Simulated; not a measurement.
# Into the molecule: para diethynylbenzene, thiolate ends, between Au electrodes

The density of states of para diethynylbenzene, thiolate ends, between Au electrodes, layer by layer along the current (PBE). Dotted lines bound the molecule, the dashed one is the Fermi level; the scale's end colour stands for higher values too. Spin–orbit coupling is left out.

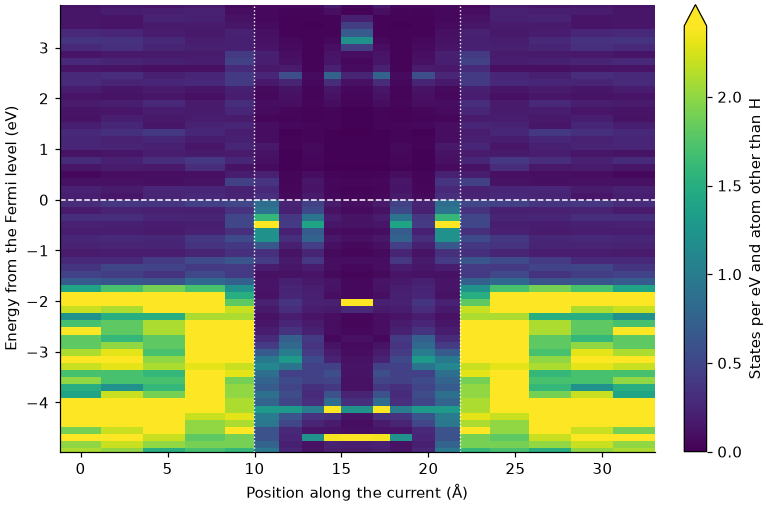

Within 0.15 eV of the Fermi level the electrodes' full layers have 0.25 to 0.36 states per eV and atom. In the molecule's layers it is about 0.58 (S) and 0.065 to 0.31 (C), counted for each atom other than hydrogen. How many electrons get through, the map alone doesn't tell. Semilocal functionals put a molecule's levels too close to the Fermi level, which as a rule makes such junctions conduct too well.

Values given without a source come from calculations.

Measured cost: 7.3 min on 1 × NVIDIA GB200 with 16 threads of Arm Neoverse V2, shared host (SCF, transmission and DOS, PBE, H2Au37C5S, 90 atoms, k-mesh 4×4×1, cutoff 420 eV).
